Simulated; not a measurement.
```yaml
atoms:
  - { symbol: C, position_ang: [1.9840, 0.8027, 0.2655] }
  - { symbol: Li, position_ang: [-0.6742, 0.2098, 1.2352] }
  - { symbol: N, position_ang: [0.5602, 0.6786, 0.1242] }
  - { symbol: H, position_ang: [0.3273, 0.9338, -0.8372] }
  - { symbol: H, position_ang: [2.3873, 1.8291, 0.0943] }
  - { symbol: H, position_ang: [2.5838, 0.1412, -0.4038] }
  - { symbol: H, position_ang: [2.3034, 0.5368, 1.2925] }
```

Geometry: PBE0-D3(BJ)/def2-SVP.

Method: isolated molecule in a Gaussian basis; Kohn-Sham density functional theory, functional PBE0.

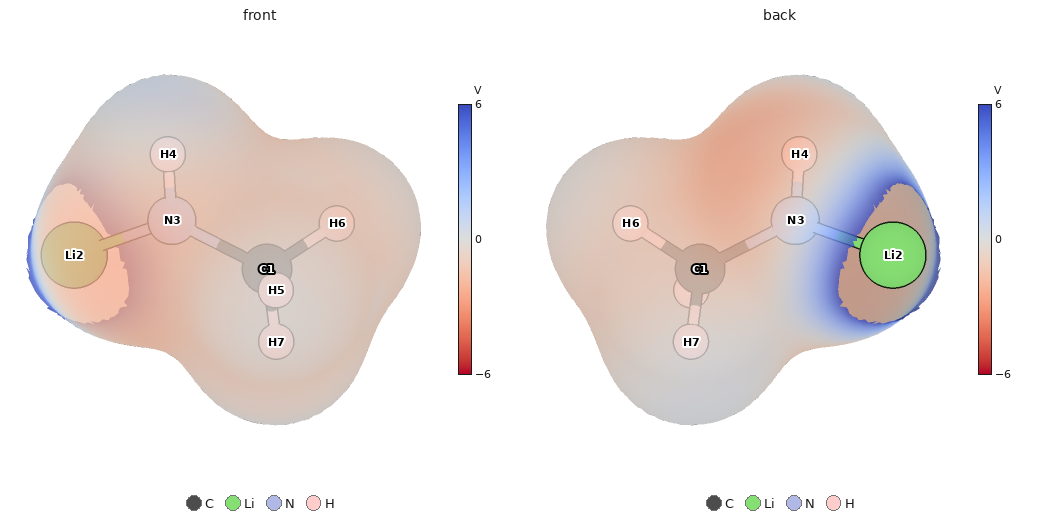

CH4LiN (SMILES [Li][NH]C). The molecular electrostatic potential painted on the density surface at 0.004 e/bohr³, seen from the front and from behind; the colour scale runs from red (negative) to blue (positive).

> Where is the surface potential most negative and most positive?

The most negative region (about −2.5 V, or −58 kcal/mol for a unit charge) lies over N3, the most positive (about +5.8 V, or +134 kcal/mol for a unit charge) over Li2. N3 is a likely acceptor of a hydrogen bond.

Timing: the run behind this (7 atoms in its input) needed 2.6 s of wall time on one thread of Intel Xeon Platinum 8375C (Ice Lake). The command was `dft run input.yaml --threads 1 --pin off --max-ram 2610MiB --events-out events.jsonl --progress --plain --runs-dir runs`. The host was shared, so the time is rough. The program was a development build.
